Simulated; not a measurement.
# Rb on the Cu(100) surface

Rb atoms on one face of a Cu(100) slab of four planes, one for every four atoms of the outermost plane. The atoms were relaxed with PBEsol. Deeper planes are drawn paler.

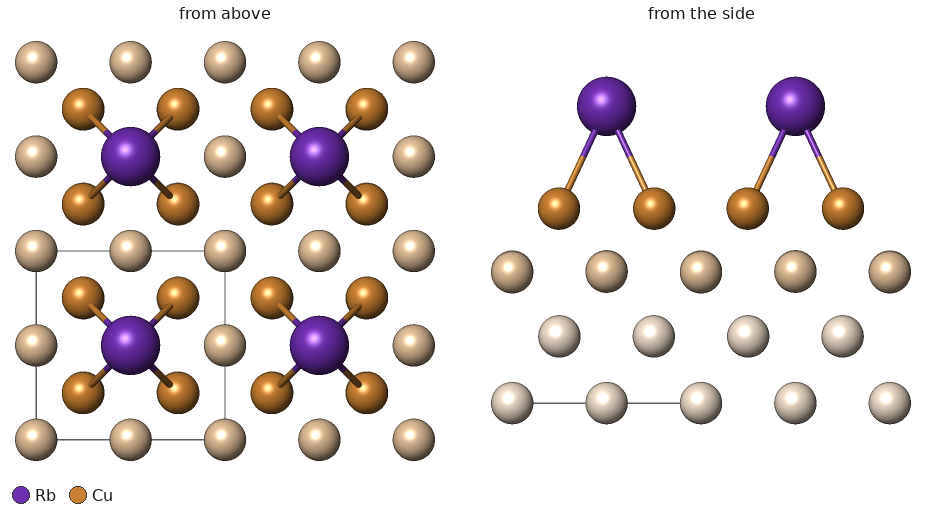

Each Rb sits in a hollow between four atoms, 2.77 Å above the outermost plane of Cu, with Rb–Cu distances of 3.31 Å. Whether another site would be lower in energy isn't told by this run.

Run time: 5.1 min on 4 threads of Arm Neoverse V1, shared host (relaxation of atoms and DOS, PBEsol, RbCu16, 17 atoms, k-mesh 6×6×1, cutoff 420 eV).
